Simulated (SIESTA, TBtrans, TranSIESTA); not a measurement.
# Transport through Au(111) with the stacking steps - -, part 2 of 3

A study of how the conductance of Au(111) with the stacking steps - - changes with the level of theory. The current runs along the third cell vector; the first and last atoms are layers of the leads.

SIESTA 5.4.2, TranSIESTA 5.4.2 and TBtrans 5.4.2; PBE, numerical atomic orbitals (DZP), PseudoDojo norm-conserving files converted to PSML; other levels are named step by step (the session's first sound run).

So far. Step 2 (The electrode): SIESTA lists orbital radii in bohr. The longest on the lead's atoms, 6.13 bohr, is 3.24 Å, so two such orbitals overlap up to 6.49 Å; the nearest atoms of layers two apart are 9.78 Å apart. The projectors of the pseudopotentials let the Hamiltonian reach a little farther than the overlap. Step 3 (Self-consistent junction, 0 V, case PBE, DZP): The open region is not held to a fixed charge; it ends 0.0016 electron over neutrality, which is small.

### Step 4. Transmission at zero bias, case PBE, DZP

This step: PBE, numerical atomic orbitals (DZP), PseudoDojo norm-conserving files converted to PSML; open system by non-equilibrium Green functions (TBtrans 5.4.2).

T(E) comes from the Green function of the saved Hamiltonian with both leads attached, energy by energy.

File TBT.fdf:

```
TS.Voltage 0 eV
%block TBT.k
  18 0 0 0.0
  0 18 0 0.0
  0 0 1 0.0
%endblock TBT.k
%block TBT.Contour.line
  from -1.02 eV to 1.02 eV
  delta 0.04 eV
  method mid-rule
%endblock TBT.Contour.line
TBT.T.Bulk true
TBT.DOS.Gf true
TBT.T.Eig 0
TBT.Elecs.Eta 0.0001 eV
%include DEV.fdf
```

Run with:

```bash
$ OMP_NUM_THREADS=1 mpirun -n 4 tbtrans TBT.fdf > dzp.tbt0.out
```

What it wrote:

```text
[set-up: chosen lines alone; mixer, timer, moment and ruler lines and repeats of a warning are left out throughout]
                           *  WELCOME TO TBtrans  *
reinit: Reading from file TBT.fdf
reinit: System Label: DEV
tbt: Number of transport k-points = 164
tbt: Electronic temperature (reference)             =  300.0000 K
tbt: No applied bias
tbt:           >> Electrodes <<
tbt: >> Left
tbt:   Chemical shift                               =    0.000000 eV
tbt:   Electronic temperature                       =  300.000000 K
tbt:   Electrode self-energy imaginary Eta          =  0.1000E-03 eV
tbt: >> Right
tbt:   Chemical shift                               =    0.000000 eV
tbt:   Electronic temperature                       =  300.000000 K
tbt:   Electrode self-energy imaginary Eta          =  0.1000E-03 eV
ts:              >> TBtrans contour <<
 Left principal cell is perfect!
 Right principal cell is perfect!
Region (10): [A]-device
  [ 4 -- 13 ]
  [ 1 -- 3 ]
  [ 4 -- 5 ]
  [ 14 -- 16 ]
  [ 12 -- 13 ]
Region (6): [TRI] device region
tbt: [memory] sum of electrode and sparse: 3.944 MB
tbt: Estimated file size of DEV.TBT.nc: 9.804 MB
[...]
Currents (ensure entire Fermi function window):
Left -> Right, V [V] / I [A]:  0.00000     V /  0.00000     A
Left -> Right, V [V] / P [W]:  0.00000     V /  0.00000     W
```

Run time: 50 s. Hardware: 4 MPI ranks of Arm Neoverse V1, shared host; peak memory 0.17 GiB.

Numbers from this step:

```
transmission at the Fermi level : 0.7955
open channels of the lead       : 0.8053
conductance                     : 0.7950 G₀
conductance per area            : 8.18e14 S/m²
thermopower                     : -0.8058 μV/K
```

One spin. Table of transmission by energy, zero at the Fermi level:

```csv
energy (eV),transmission
-1.000,0.656
-0.800,0.653
-0.600,0.663
-0.400,0.671
-0.200,0.780
0.000,0.795
0.120,0.802
0.200,0.801
0.400,0.789
0.600,0.828
0.800,0.867
1.000,0.871
```

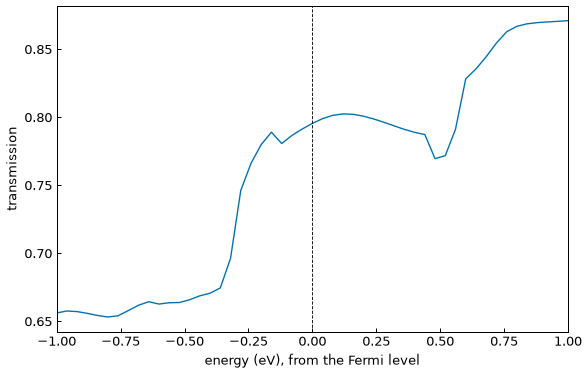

Transmission, plotted against energy.

At the mean Fermi level; k in fractions of b1, b2. Transmission by k, the first 40 of 164 rows:

```
      k1         k2    weight         t
 -0.4444   3.44e-17  0.006173    0.9014
 -0.3889   3.08e-17  0.006173    0.9999
 -0.3333  -7.27e-19  0.006173    0.9997
 -0.2778   3.47e-17  0.006173    0.9998
 -0.2222   1.72e-17  0.006173    0.9999
 -0.1667  -3.63e-19  0.006173    0.9999
 -0.1111   8.59e-18  0.006173    0.9999
-0.05556   4.30e-18  0.006173   6.65e-9
       0          0  0.003086  8.35e-11
     0.5  -3.06e-17  0.003086    0.7598
 -0.4444    0.05556  0.006173    0.8601
 -0.3889    0.05556  0.006173    0.9972
 -0.3333    0.05556  0.006173    0.9997
 -0.2778    0.05556  0.006173    0.9996
 -0.2222    0.05556  0.006173    0.9999
 -0.1667    0.05556  0.006173    0.9999
 -0.1111    0.05556  0.006173    0.9999
-0.05556    0.05556  0.006173    0.9998
       0    0.05556  0.006173   6.65e-9
 0.05556    0.05556  0.006173   6.65e-9
  0.1111    0.05556  0.006173    0.9998
  0.1667    0.05556  0.006173    0.9999
  0.2222    0.05556  0.006173    0.9999
  0.2778    0.05556  0.006173    0.9999
  0.3333    0.05556  0.006173    0.9996
  0.3889    0.05556  0.006173    0.9997
  0.4444    0.05556  0.006173    0.9972
     0.5    0.05556  0.006173      0.86
 -0.4444     0.1111  0.006173  1.17e-13
 -0.3889     0.1111  0.006173    0.9946
 -0.3333     0.1111  0.006173    0.9993
 -0.2778     0.1111  0.006173    0.9986
 -0.2222     0.1111  0.006173    0.9995
 -0.1667     0.1111  0.006173    0.9999
 -0.1111     0.1111  0.006173    0.9999
-0.05556     0.1111  0.006173    0.9999
       0     0.1111  0.006173    0.9999
 0.05556     0.1111  0.006173    0.9998
  0.1111     0.1111  0.006173    0.9999
  0.1667     0.1111  0.006173    0.9999
```

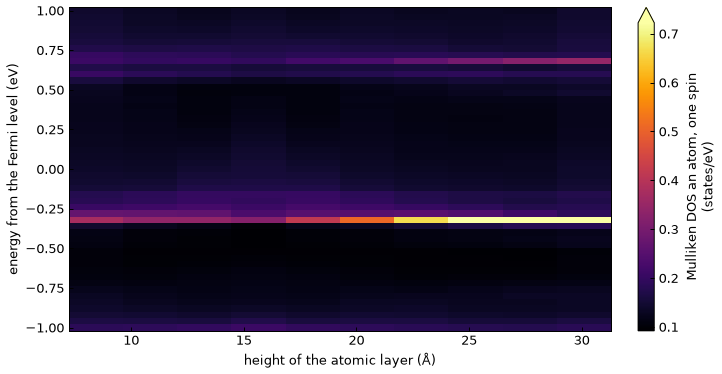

Mulliken DOS an atom, one spin over height of the atomic layer and energy from the Fermi level.

One spin. Open channels of the lead against energy, zero at the Fermi level:

| energy (eV) | open channels of the lead |
| --- | --- |
| -1.000 | 0.669 |
| -0.800 | 0.670 |
| -0.600 | 0.676 |
| -0.400 | 0.713 |
| -0.200 | 0.824 |
| 0.000 | 0.805 |
| 0.200 | 0.805 |
| 0.400 | 0.805 |
| 0.600 | 0.861 |
| 0.800 | 0.879 |
| 1.000 | 0.879 |

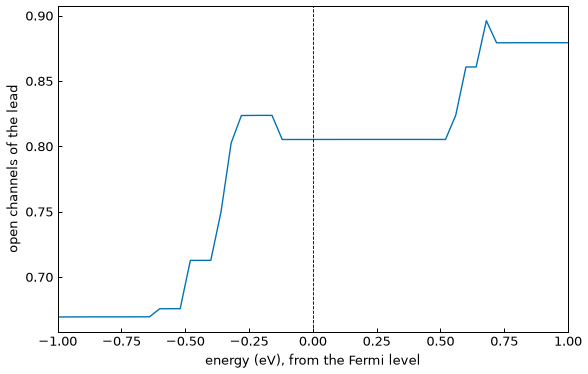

Open channels of the lead, plotted against energy.

The density of states, device has structure finer than the step of the table below, so its rows give means over 0.1 eV, whole bins alone (the curve runs from -1 to 1 eV). Peaks (eV: height): -0.32: 5.43, 0.68: 2.48.

One spin; device region. Density of states, device against energy, zero at the Fermi level; means over each step:

| energy (eV) | density of states, device (states/eV) |
| --- | --- |
| -0.9 | 1.41 |
| -0.8 | 1.24 |
| -0.7 | 1.10 |
| -0.6 | 1.00 |
| -0.5 | 1.01 |
| -0.4 | 1.37 |
| -0.3 | 3.27 |
| -0.2 | 1.90 |
| -0.1 | 1.55 |
| 0.0 | 1.38 |
| 0.1 | 1.29 |
| 0.2 | 1.22 |
| 0.3 | 1.17 |
| 0.4 | 1.16 |
| 0.5 | 1.24 |
| 0.6 | 1.67 |
| 0.7 | 1.99 |
| 0.8 | 1.55 |
| 0.9 | 1.39 |

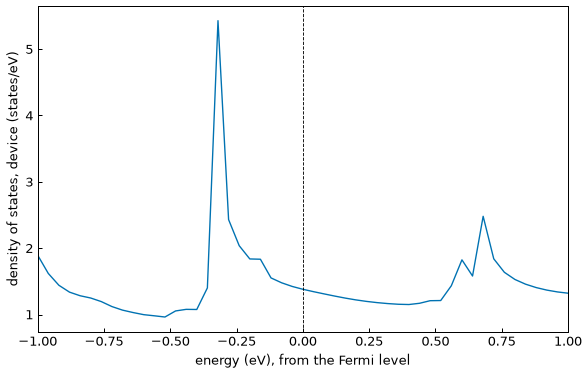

Density of states, device, plotted against energy.

The conductance is 0.795 G0. By hand: With G0 = 2e²/h = 77.48 µS, G = 0.795 × 77.48 µS = 61.6 µS, a resistance of 16.2 kΩ a cell. Mott's formula S = −(π²k²T/3e) d ln T/dE has the factor 7.33 µV/K × eV at 300 K; T(−0.05 eV) = 0.7902 and T(+0.05 eV) = 0.7996 give a slope of 0.119 per eV and S ≈ -0.870 µV/K, against -0.806 from the full integral. Per area that is a resistance of 0.00122 Ω µm².

### Step 5. Self-consistent junction, 0 V, case basis TZP, energy shift 0.002 Ry

This step: PBE, numerical atomic orbitals (TZP), PseudoDojo norm-conserving files converted to PSML; open system by non-equilibrium Green functions (TranSIESTA 5.4.2).

Changed here: basis TZP, energy shift 0.002 Ry. A smaller basis is cheaper as a rule and a larger one more complete; the conductance shows what that is worth. The electrode was run again at this level first.

File DEV.fdf:

```
SystemLabel DEV
NumberOfAtoms 16
NumberOfSpecies 1
%block ChemicalSpeciesLabel
  1 79 Au
%endblock ChemicalSpeciesLabel
LatticeConstant 1.0 Ang
%block LatticeVectors
  2.948635 0.000000 0.000000
  1.474318 2.553593 0.000000
  0.000000 0.000000 38.520810
%endblock LatticeVectors
AtomicCoordinatesFormat Ang
%block AtomicCoordinatesAndAtomicSpecies
  0.000000 0.000000 1.203775 1
  1.474318 0.851198 3.611326 1
  2.948635 1.702395 6.018877 1
  0.000000 0.000000 8.426427 1
  1.474318 0.851198 10.833978 1
  2.948635 1.702395 13.241528 1
  1.474318 0.851198 15.649079 1
  0.000000 0.000000 18.056630 1
  1.474318 0.851198 20.464180 1
  2.948635 1.702395 22.871731 1
  0.000000 0.000000 25.279282 1
  1.474318 0.851198 27.686832 1
  2.948635 1.702395 30.094383 1
  0.000000 0.000000 32.501933 1
  1.474318 0.851198 34.909484 1
  2.948635 1.702395 37.317035 1
%endblock AtomicCoordinatesAndAtomicSpecies
XC.Functional GGA
XC.Authors PBE
PAO.BasisSize TZP
PAO.EnergyShift 0.002 Ry
PAO.SplitNorm 0.15
Mesh.Cutoff 300 Ry
ElectronicTemperature 300 K
Spin non-polarized
MaxSCFIterations 200
SCF.MustConverge true
SCF.DM.Tolerance 0.002
SCF.H.Tolerance 0.03 eV
TS.SCF.DM.Tolerance 0.0001
TS.SCF.H.Tolerance 2.205e-04 Ry
SCF.Mixer.Method Pulay
SCF.Mixer.Weight 0.05
SCF.Mixer.History 10
WriteMullikenPop 1
%block kgrid.MonkhorstPack
  10 0 0 0.0
  0 10 0 0.0
  0 0 2 0.0
%endblock kgrid.MonkhorstPack
%block TS.Elecs
  Left
  Right
%endblock TS.Elecs
%block TS.Elec.Left
  HS ELEC.TSHS
  DM-init bulk
  chemical-potential Left
  semi-inf-direction -A3
  electrode-position 1
  bulk true
  Eta 0.0001 eV
  Out-of-core true
  tbt.Out-of-core false
%endblock TS.Elec.Left
%block TS.Elec.Right
  HS ELEC.TSHS
  DM-init bulk
  chemical-potential Right
  semi-inf-direction +A3
  electrode-position end -1
  bulk true
  Eta 0.0001 eV
  Out-of-core true
  tbt.Out-of-core false
%endblock TS.Elec.Right
%block TS.ChemPots
  Left
  Right
%endblock TS.ChemPots
%block TS.ChemPot.Left
  mu V/2
  contour.eq
    begin
      C-Left
      T-Left
    end
%endblock TS.ChemPot.Left
%block TS.Contour.C-Left
  part circle
  from -130.0 eV + V/2 to -10 kT + V/2
  points 40
  method g-legendre
%endblock TS.Contour.C-Left
%block TS.Contour.T-Left
  part tail
  from prev to inf
  points 10
  method g-fermi
%endblock TS.Contour.T-Left
%block TS.ChemPot.Right
  mu -V/2
  contour.eq
    begin
      C-Right
      T-Right
    end
%endblock TS.ChemPot.Right
%block TS.Contour.C-Right
  part circle
  from -130.0 eV - V/2 to -10 kT - V/2
  points 40
  method g-legendre
%endblock TS.Contour.C-Right
%block TS.Contour.T-Right
  part tail
  from prev to inf
  points 10
  method g-fermi
%endblock TS.Contour.T-Right
TS.Elecs.Neglect.Principal true
TS.Contours.Eq.Pole 2.5 eV
%block TS.Contours.nEq
  neq
%endblock TS.Contours.nEq
%block TS.Contour.nEq.neq
  part line
  from -|V|/2 - 5 kT to |V|/2 + 5 kT
  delta 0.02 eV
  method mid-rule
%endblock TS.Contour.nEq.neq
Diag.ParallelOverK true
SaveElectrostaticPotential true
DM.UseSaveDM true
SolutionMethod transiesta
TS.Voltage 0 eV
TS.SCF.dQ.Converge false
TS.Contours.nEq.Eta 0.005 eV
```

Run with:

```bash
$ OMP_NUM_THREADS=1 mpirun -n 4 siesta DEV.fdf > long.scf0.out
```

What it wrote:

```text
[...]
initatomlists: Number of atoms, orbitals, and projectors:     16   400   400
siesta: k-grid: Number of k-points = 116
ts: Voltage                                         =    0.0000 Volts
Attempting to read DM, EDM from TSDE file... Failed...
Attempting to read DM from file... Failed...
InitMesh: MESH = 30 x 30 x 432 = 388800
[...]
iscf     Eharris(eV)        E_KS(eV)     FreeEng(eV)     dDmax    Ef(eV) dHmax(eV)
[...]
ts-scf:   13   -71855.896044   -71855.948878   -71855.948878  0.001696 -3.809623  0.049410
[...]
ts-scf:   15   -71855.925967   -71855.943865   -71855.943865  0.000598 -3.809623  0.002968
ts-q:   189.898    56.901     0.101    56.901     0.101  0.176E-02
ts-scf:   16   -71855.940933   -71855.942410   -71855.942410  0.000064 -3.809623  0.002150
[...]
SCF Convergence by DM+H criterion
max |DM_out - DM_in|         :     0.0000635849
max |H_out - H_in|      (eV) :     0.0021497264
     Q(TS) - Q(dev)          :     0.0017619109
SCF cycle converged after 16 iterations
Total charge                  [Q]  :    304.00176
Excess charge                [dQ]  :  1.76191E-03
siesta:         Total =  -64517.429477
siesta:         Fermi =      -3.809623
Job completed
```

The job ended after 6 min (4 MPI ranks; peak memory 1.1 GiB).

The open region is not held to a fixed charge; it ends 0.0018 electron over neutrality, which is small.

### Step 6. T(E) at 0 V, case basis TZP, energy shift 0.002 Ry

This step: PBE, numerical atomic orbitals (TZP), PseudoDojo norm-conserving files converted to PSML; open system by non-equilibrium Green functions (TBtrans 5.4.2).

TBT.fdf is that of step 4.

Run with:

```bash
$ OMP_NUM_THREADS=1 mpirun -n 4 tbtrans TBT.fdf > long.tbt0.out
```

What it wrote:

```text
[set-up: chosen lines alone; mixer, timer, moment and ruler lines and repeats of a warning are left out throughout]
                           *  WELCOME TO TBtrans  *
reinit: Reading from file TBT.fdf
reinit: System Label: DEV
tbt: Number of transport k-points = 164
tbt: Electronic temperature (reference)             =  300.0000 K
tbt: No applied bias
tbt:           >> Electrodes <<
tbt: >> Left
tbt:   Chemical shift                               =    0.000000 eV
tbt:   Electronic temperature                       =  300.000000 K
[...]
tbt:   Electronic temperature                       =  300.000000 K
tbt:   Electrode self-energy imaginary Eta          =  0.1000E-03 eV
ts:              >> TBtrans contour <<
 Left principal cell is perfect!
 Right principal cell is perfect!
Region (10): [A]-device
  [ 4 -- 13 ]
  [ 1 -- 3 ]
  [ 4 -- 6 ]
  [ 14 -- 16 ]
  [ 11 -- 13 ]
Region (4): [TRI] device region
tbt: [memory] sum of electrode and sparse: 10.256 MB
tbt: Estimated file size of DEV.TBT.nc: 12.869 MB
[...]
Currents (ensure entire Fermi function window):
Left -> Right, V [V] / I [A]:  0.00000     V /  0.00000     A
Left -> Right, V [V] / P [W]:  0.00000     V /  0.00000     W
```

Elapsed: 1.9 min, on 4 MPI ranks; peak memory 0.2 GiB.

One spin. Transmission against energy, zero at the Fermi level:

```
energy (eV)  transmission
     -1.000         0.656
     -0.800         0.652
     -0.600         0.666
     -0.400         0.669
     -0.200         0.781
      0.000         0.795
      0.160         0.803
      0.200         0.802
      0.400         0.792
      0.600         0.829
      0.720         0.874
      0.800         0.868
      1.000         0.872
```

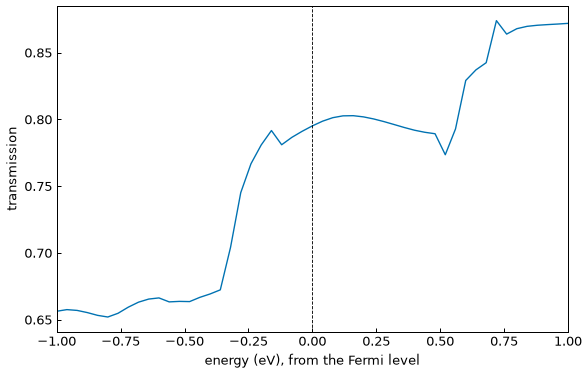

Transmission against energy.

The conductance is 0.795 G0, within 0.5 % of that of the case PBE, DZP. Per area that is a resistance of 0.00122 Ω µm².

### Step 7. Self-consistent junction, 0 V, case basis TZP

This step: PBE, numerical atomic orbitals (TZP), PseudoDojo norm-conserving files converted to PSML; open system by non-equilibrium Green functions (TranSIESTA 5.4.2).

Changed here: basis TZP. A smaller basis is cheaper as a rule and a larger one more complete; the conductance shows what that is worth. The electrode was run again at this level first.

Changes to DEV.fdf since step 5:

```diff
@@ -34,3 +34,3 @@
 PAO.BasisSize TZP
-PAO.EnergyShift 0.002 Ry
+PAO.EnergyShift 0.01 Ry
 PAO.SplitNorm 0.15
```

Run with:

```bash
$ OMP_NUM_THREADS=1 mpirun -n 4 siesta DEV.fdf > tzp.scf0.out
```

What it wrote:

```text
[...]
initatomlists: Number of atoms, orbitals, and projectors:     16   400   400
siesta: k-grid: Number of k-points = 116
ts: Voltage                                         =    0.0000 Volts
Attempting to read DM, EDM from TSDE file... Failed...
Attempting to read DM from file... Failed...
InitMesh: MESH = 30 x 30 x 432 = 388800
[...]
iscf     Eharris(eV)        E_KS(eV)     FreeEng(eV)     dDmax    Ef(eV) dHmax(eV)
[...]
ts-scf:   10   -71835.025934   -71835.024838   -71835.024838  0.000374 -2.862217  0.035369
[...]
ts-scf:   12   -71835.024749   -71835.032377   -71835.032377  0.000301 -2.862217  0.002666
ts-q:   189.530    56.532     0.470    56.532     0.470  0.188E-02
ts-scf:   13   -71835.032239   -71835.032347   -71835.032347  0.000021 -2.862217  0.002311
[...]
SCF Convergence by DM+H criterion
max |DM_out - DM_in|         :     0.0000213573
max |H_out - H_in|      (eV) :     0.0023109742
     Q(TS) - Q(dev)          :     0.0018795595
SCF cycle converged after 13 iterations
Total charge                  [Q]  :    304.00188
Excess charge                [dQ]  :  1.87956E-03
siesta:         Total =  -64504.678503
siesta:         Fermi =      -2.862217
Job completed
```

Run time: 4.3 min. Hardware: 4 MPI ranks; peak memory 0.95 GiB.

The open region is not held to a fixed charge; it ends 0.0019 electron over neutrality, which is small.

### Step 8. T(E) at 0 V, case basis TZP

This step: PBE, numerical atomic orbitals (TZP), PseudoDojo norm-conserving files converted to PSML; open system by non-equilibrium Green functions (TBtrans 5.4.2).

TBT.fdf is that of step 6.

Run with:

```bash
$ OMP_NUM_THREADS=1 mpirun -n 4 tbtrans TBT.fdf > tzp.tbt0.out
```

What it wrote:

```text
[set-up: chosen lines alone; mixer, timer, moment and ruler lines and repeats of a warning are left out throughout]
                           *  WELCOME TO TBtrans  *
reinit: Reading from file TBT.fdf
reinit: System Label: DEV
tbt: Number of transport k-points = 164
tbt: Electronic temperature (reference)             =  300.0000 K
tbt: No applied bias
tbt:           >> Electrodes <<
tbt: >> Left
tbt:   Chemical shift                               =    0.000000 eV
tbt:   Electronic temperature                       =  300.000000 K
[...]
tbt:   Electronic temperature                       =  300.000000 K
tbt:   Electrode self-energy imaginary Eta          =  0.1000E-03 eV
ts:              >> TBtrans contour <<
 Left principal cell is perfect!
 Right principal cell is perfect!
Region (10): [A]-device
  [ 4 -- 13 ]
  [ 1 -- 3 ]
  [ 4 -- 5 ]
  [ 14 -- 16 ]
  [ 12 -- 13 ]
Region (6): [TRI] device region
tbt: [memory] sum of electrode and sparse: 6.558 MB
tbt: Estimated file size of DEV.TBT.nc: 12.868 MB
[...]
Currents (ensure entire Fermi function window):
Left -> Right, V [V] / I [A]:  0.00000     V /  0.00000     A
Left -> Right, V [V] / P [W]:  0.00000     V /  0.00000     W
```

Elapsed: 1.7 min, on 4 MPI ranks; peak memory 0.19 GiB.

One spin. The transmission by energy, zero at the Fermi level:

| energy (eV) | transmission |
| --- | --- |
| -1.000 | 0.656 |
| -0.880 | 0.656 |
| -0.760 | 0.653 |
| -0.640 | 0.665 |
| -0.520 | 0.664 |
| -0.400 | 0.670 |
| -0.280 | 0.739 |
| -0.160 | 0.790 |
| -0.040 | 0.791 |
| 0.000 | 0.795 |
| 0.040 | 0.799 |
| 0.120 | 0.803 |
| 0.160 | 0.802 |
| 0.280 | 0.797 |
| 0.400 | 0.789 |
| 0.520 | 0.772 |
| 0.640 | 0.837 |
| 0.760 | 0.864 |
| 0.880 | 0.870 |
| 1.000 | 0.872 |

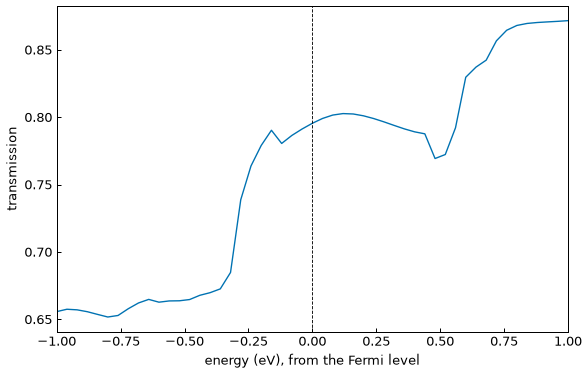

Transmission, plotted against energy.

The conductance is 0.795 G0, within 0.5 % of that of the case PBE, DZP. Per area that is a resistance of 0.00122 Ω µm².

### Step 9. The junction at zero bias, case basis DZ

This step: PBE, numerical atomic orbitals (DZ), PseudoDojo norm-conserving files converted to PSML; open system by non-equilibrium Green functions (TranSIESTA 5.4.2).

Changed here: basis DZ. A smaller basis is cheaper as a rule and a larger one more complete; the conductance shows what that is worth. The electrode was run again at this level first.

Changes to DEV.fdf since step 7:

```diff
@@ -33,3 +33,3 @@
 XC.Authors PBE
-PAO.BasisSize TZP
+PAO.BasisSize DZ
 PAO.EnergyShift 0.01 Ry
```

Run with:

```bash
$ OMP_NUM_THREADS=1 mpirun -n 4 siesta DEV.fdf > dz.scf0.out
```

What it wrote:

```text
[...]
initatomlists: Number of atoms, orbitals, and projectors:     16   256   400
siesta: k-grid: Number of k-points = 116
ts: Voltage                                         =    0.0000 Volts
Attempting to read DM, EDM from TSDE file... Failed...
Attempting to read DM from file... Failed...
InitMesh: MESH = 30 x 30 x 432 = 388800
[...]
iscf     Eharris(eV)        E_KS(eV)     FreeEng(eV)     dDmax    Ef(eV) dHmax(eV)
[...]
ts-scf:   10   -71894.270477   -71894.270404   -71894.270404  0.000152 -1.664705  0.002954
[...]
ts-scf:   12   -71894.270040   -71894.270898   -71894.270898  0.000208 -1.664705  0.002268
ts-q:   190.105    57.099    -0.104    57.099    -0.103 -0.337E-02
ts-scf:   13   -71894.270898   -71894.270913   -71894.270913  0.000025 -1.664705  0.000438
[...]
SCF Convergence by DM+H criterion
max |DM_out - DM_in|         :     0.0000254929
max |H_out - H_in|      (eV) :     0.0004379389
     Q(TS) - Q(dev)          :    -0.0033657706
SCF cycle converged after 13 iterations
Total charge                  [Q]  :    303.99663
Excess charge                [dQ]  : -3.36577E-03
siesta:         Total =  -64478.336912
siesta:         Fermi =      -1.664705
Job completed
```

It took 74 s on 4 MPI ranks; peak memory 0.76 GiB.

The open region is not held to a fixed charge; it ends 0.0034 electron under neutrality, which is small.

(Continued in part 3 of 3.)

[Logs are printed without paths, hosts, clocks, repeated set-up lines and the standing remarks that a program may print on its own settings, such as how far it seeks lower states.]

[Hosts, paths, dates, database ids (printed as entryN), source tags and the programs' standing remarks are cut or masked in the printed files.]

[The hand estimate by Mott's formula is printed only where it lies within 25 % of the full integral.]
